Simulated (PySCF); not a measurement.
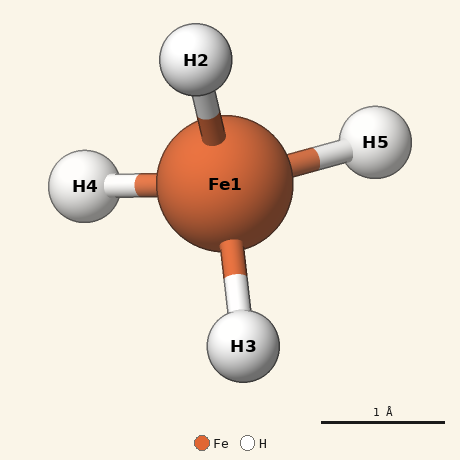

Atoms carry their numbers in the input. Charge 0, singlet. The computed structure is the end point of a PBE0/def2-TZVP optimisation. Other spin states may lie lower.

### How are the neighbours of atom 1 arranged?

Fe1 has 4 neighbours (H2 at 1.48, H3 at 1.48, H4 at 1.48, H5 at 1.48 Å); the arrangement is tetrahedral.

This isn't the lowest structure that the search found: a quintet minimum of C2v symmetry lies 243 kJ/mol lower at the level of the geometry.

One of the runs behind this (5 atoms in its input) took 4.7 s of wall time on 4 threads (processor not recorded).
